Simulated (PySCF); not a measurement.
NMR shielding calculation, with input and output: C$_{3}$H$_{5}$F$_{2}$N

C$_{3}$H$_{5}$F$_{2}$N, SMILES FC(F)[C@@H]1CN1, computed with GIAO revPBE/pcSseg-1 NMR shielding, non-relativistic, gas phase (PySCF 2.14.0).

The geometry comes from this level: PBE0-D3(BJ)/def2-SVP. Figures and captions count atoms from 1; the log counts them from 0 in places.

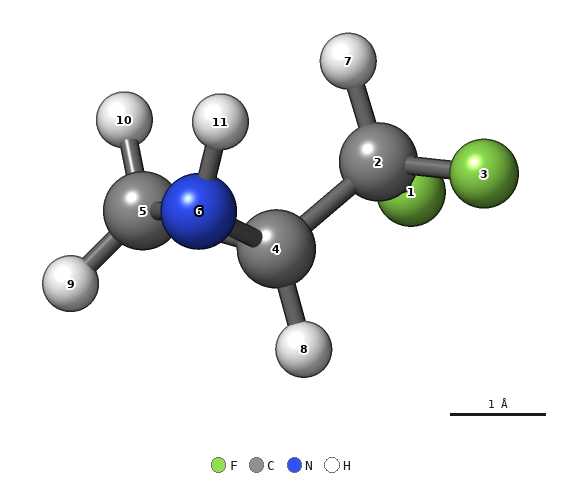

Figure 1. The input geometry (ball-and-stick view, seen at a tilt; atoms are numbered from 1 in the order of the input). Bond lengths as drawn: C–C 1.48 to 1.49 Å, C–F 1.35 Å, C–H 1.09 to 1.11 Å, C–N 1.45 Å and H–N 1.02 Å.

**The input**
```
{"job": {"kind": "nmr", "xc": "revPBE", "basis": "pcSseg-1", "pop": false}, "charge": 0, "multiplicity": 1}
F      2.037341    -0.624680     0.654496
C      1.247211     0.040933    -0.215523
F      1.908889     1.158929    -0.590535
C     -0.053421     0.395622     0.430457
C     -1.178367    -0.555353     0.312012
N     -1.201126     0.710304    -0.394385
H      1.102756    -0.590820    -1.114035
H      0.067999     1.006269     1.333679
H     -1.890135    -0.653275     1.137467
H     -1.004357    -1.483081    -0.247120
H     -0.993212     0.594138    -1.386380
```

The first line tells a small driver script what to run in PySCF; the rest is the geometry in Å.

Command:
```bash
OMP_NUM_THREADS=1 python <driver script> task.json out
```

**Output**
```
coarse grid: 9592 points
cycle   1  E = -371.4273320351  dE =  7.835e-01  |g| = 7.016e-01  |ddm| = 2.881e+00
cycle   2  E = -371.2540020224  dE =  1.733e-01  |g| = 1.263e+00  |ddm| = 1.386e+00
cycle   3  E = -371.5089381120  dE = -2.549e-01  |g| = 1.025e-01  |ddm| = 8.802e-01
cycle   4  E = -371.5108162825  dE = -1.878e-03  |g| = 5.035e-02  |ddm| = 1.150e-01
cycle   5  E = -371.5113670841  dE = -5.508e-04  |g| = 1.069e-02  |ddm| = 4.369e-02
cycle   6  E = -371.5113828903  dE = -1.581e-05  |g| = 5.648e-03  |ddm| = 1.052e-02
cycle   7  E = -371.5113890237  dE = -6.133e-06  |g| = 1.066e-03  |ddm| = 4.648e-03
final grid: 94688 points
cycle   8  E = -371.5722219112  dE = -6.323e-05  |g| = 1.161e-02  |ddm| = 3.498e-02
cycle   9  E = -371.5721715521  dE =  5.036e-05  |g| = 1.942e-02  |ddm| = 2.528e-02
cycle  10  E = -371.5722533576  dE = -8.181e-05  |g| = 2.307e-03  |ddm| = 1.593e-02
cycle  11  E = -371.5722542394  dE = -8.818e-07  |g| = 4.430e-04  |ddm| = 2.065e-03
cycle  12  E = -371.5722542709  dE = -3.145e-08  |g| = 1.762e-04  |ddm| = 3.955e-04
cycle  13  E = -371.5722542766  dE = -5.687e-09  |g| = 3.612e-05  |ddm| = 1.434e-04
cycle  14  E = -371.5722542767  dE = -1.801e-10  |g| = 1.719e-05  |ddm| = 3.369e-05
```

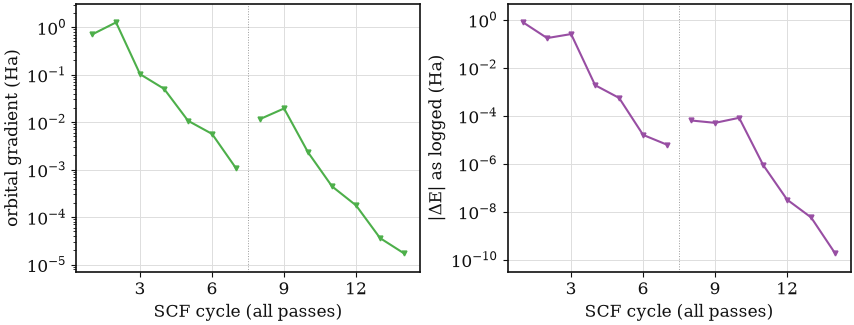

Figure 2. Convergence of the self-consistent field: orbital gradient and size of the energy change against the SCF cycle. The dotted line marks the change from a coarse to the final integration grid. The first 7 cycles use a coarse grid, the final grid takes over at cycle 8, and the field converges after 14 cycles in all.

```
converged SCF energy = -371.5722542767

GIAO shielding tensors (ppm)
atom      isotropic    diamagn.    paramagn.     s11        s22        s33       span
  0 F      284.003     471.284    -187.281    182.035    315.551    354.423    172.388
  1 C       52.958     241.384    -188.426     33.190     55.206     70.478     37.288
  2 F      281.502     471.412    -189.909    186.279    309.281    348.947    162.669
  3 C      148.064     252.045    -103.981    108.168    137.971    198.053     89.885
  4 C      157.116     251.953     -94.837    122.180    154.574    194.593     72.413
  5 N      237.219     317.759     -80.540    161.295    260.938    289.424    128.128
  6 H       26.544      29.499      -2.955     24.599     25.599     29.435      4.836
  7 H       29.404      30.035      -0.631     23.475     27.441     37.295     13.820
  8 H       29.701      29.099       0.603     24.137     26.074     38.894     14.757
  9 H       29.892      30.822      -0.930     24.844     27.847     36.986     12.142
 10 H       31.848      32.325      -0.477     25.645     26.743     43.156     17.512
```

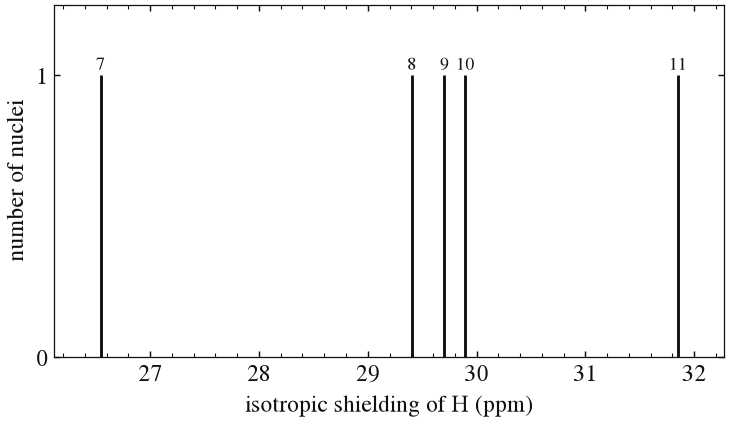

Figure 3. Isotropic shieldings of the hydrogen nuclei in this fixed geometry, labelled by atom number; shielding grows to the right, so chemical shift grows to the left. The least shielded is H7 (26.5 ppm), the most shielded H11 (31.8 ppm).

**Summary**

- outcome: converged
- total energy: −371.572254 hartree
- HOMO: −6.13 eV
- LUMO: 0.25 eV
- dipole moment: 1.99 D
- isotropic shielding, F: 281.5 to 284.0 ppm
- isotropic shielding, C: 53.0 to 157.1 ppm
- isotropic shielding, N: 237.2 ppm
- isotropic shielding, H: 26.5 to 31.8 ppm
- hardware: 1 CPU thread, shared host
- wall time: 11 s
- peak memory: 0.58 GiB

Hardware: one thread of Arm Neoverse V2. The machine was shared with other jobs.
